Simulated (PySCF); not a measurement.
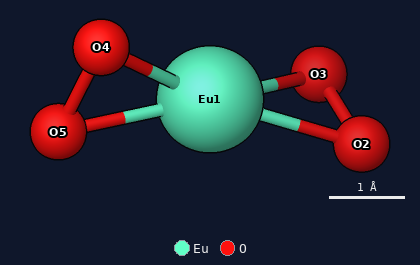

**Figure 1.** The input geometry (ball-and-stick view, seen at a tilt; atoms are numbered from 1 in the order of the input). Sticks mark near contacts. Bond lengths as drawn: Eu–O 2.24 Å and O–O 1.48 Å.

# Run report: EuO₄ (charge −1), single-point calculation

- system: EuO₄, charge −1
- method: RKS BP86, Eu lcecp-1-SVP with ECP52, O def2-SVP; non-relativistic Hamiltonian with a scalar-relativistic core potential; density fitting (PySCF 2.14.0)

Input file:
```python
mol = gto.M(atom='''
Eu     0.00000     0.00000     0.00000
O      0.52330     0.52330     2.11050
O     -0.52330    -0.52330     2.11050
O      0.52330    -0.52330    -2.11050
O     -0.52330     0.52330    -2.11050''',
    basis={'Eu': 'lcecp-1-SVP', 'O': 'def2-SVP'},
    ecp={'Eu': 'lcecp-1-SVP'},
    charge=-1, spin=0)
mf = dft.RKS(mol, xc='B88,P86')
mf.grids.atom_grid = (50, 194)  # f atoms: at least (60, 302), unpruned
mf = mf.density_fit()  # Eu AutoAux, O def2-universal-JKFIT
mf.conv_tol = 1e-08; mf.max_cycle = 55
mf.kernel(dm0)
```

The script is an equivalent of the set-up of the self-consistent field. The run itself was carried out by a driver, which started from the orbitals of the step before it where there was one and computed the further properties.

Hardware: 2 threads of AMD EPYC (Zen 3), 32 GiB of memory available, shared host.

Command:
```bash
OMP_NUM_THREADS=2 python <driver script>
```

What the program printed:
```
init E= -345.793266821935
  HOMO = 0.104150779481807  LUMO = 0.119408036717153  gap/eV = 0.41517
cycle= 1 E= -332.814498516801  delta_E=   13  |g|= 3.53  |ddm|= 4.18
  HOMO = -0.346246870890692  LUMO = -0.277231959821866  gap/eV = 1.87799
cycle= 2 E= -318.586760556439  delta_E= 14.2  |g|= 6.54  |ddm|=  7.3
  HOMO = -0.0834026470608183  LUMO = 0.0292295891843481  gap/eV = 3.06488
cycle= 3 E= -335.973012058786  delta_E= -17.4  |g|= 0.412  |ddm|= 5.87
  HOMO = 0.075623530542644  LUMO = 0.101510660591352  gap/eV = 0.70442
cycle= 4 E= -336.021267659601  delta_E= -0.0483  |g|= 0.205  |ddm|= 1.12
  HOMO = 0.0510910074757817  LUMO = 0.0706605754334647  gap/eV = 0.53252
cycle= 5 E= -336.023147490945  delta_E= -0.00188  |g|= 0.186  |ddm|= 0.483
  HOMO = 0.0503288786496805  LUMO = 0.0731075133028518  gap/eV = 0.61984
cycle= 6 E= -336.030778332546  delta_E= -0.00763  |g|= 0.0933  |ddm|= 0.114
  HOMO = 0.0449970901590015  LUMO = 0.0721312623708634  gap/eV = 0.73836
cycle= 7 E= -336.033069469692  delta_E= -0.00229  |g|= 0.0205  |ddm|= 0.0747
  HOMO = 0.0440392056529329  LUMO = 0.0727093956443206  gap/eV = 0.78016
cycle= 8 E= -336.033191937143  delta_E= -0.000122  |g|= 0.00233  |ddm|= 0.0236
  HOMO = 0.044522981194901  LUMO = 0.0731145457916043  gap/eV = 0.77802
cycle= 9 E= -336.033193057053  delta_E= -1.12e-06  |g|= 0.000308  |ddm|= 0.00207
  HOMO = 0.044575856069861  LUMO = 0.0731576529101901  gap/eV = 0.77775
cycle= 10 E= -336.033193071545  delta_E= -1.45e-08  |g|= 0.000157  |ddm|= 0.000279
  HOMO = 0.0445843097952373  LUMO = 0.0731567365703469  gap/eV = 0.77750
cycle= 11 E= -336.033193078783  delta_E= -7.24e-09  |g|= 4.11e-06  |ddm|= 0.000183
  HOMO = 0.0445835089591908  LUMO = 0.0731570872118006  gap/eV = 0.77753
```

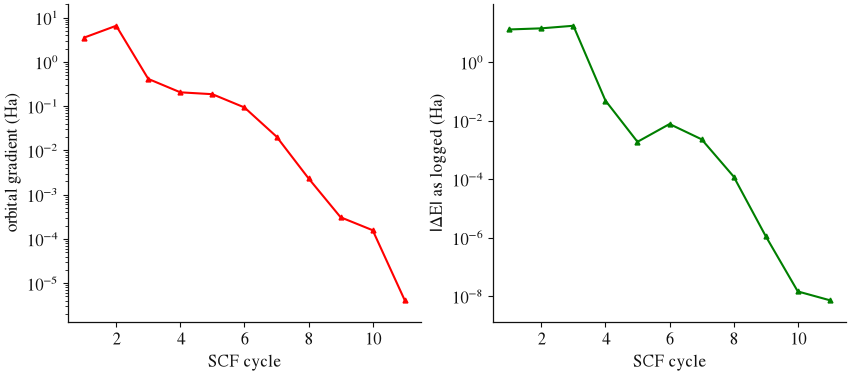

**Figure 2.** Convergence of the self-consistent field: orbital gradient and size of the energy change against the SCF cycle. The residual falls almost steadily, with no more than small rises.

```
Extra cycle  E= -336.033193078736  delta_E= 4.72e-11  |g|= 1.38e-05  |ddm|= 1.95e-05
converged SCF energy = -336.033193078736
```

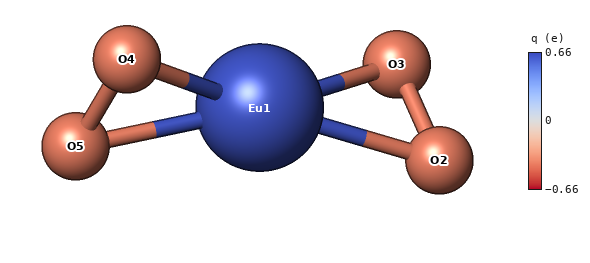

**Figure 3.** Mulliken charges, as the colour of each atom (ball-and-stick view, seen at a tilt; atoms are numbered from 1 in the order of the input). By element: Eu +0.62 and O −0.41 e.

Results in brief:

| quantity | value |
| --- | --- |
| outcome | converged |
| total energy | −336.033193 hartree |
| HOMO | 1.21 eV |
| LUMO | 1.99 eV |
| wall time | 4.4 s (CPU time 8.7 s) |
| peak memory | 0.43 GiB |

The highest filled orbital lies above zero: either the extra electron isn't bound at this level, or the self-interaction error of the functional lifts the level.
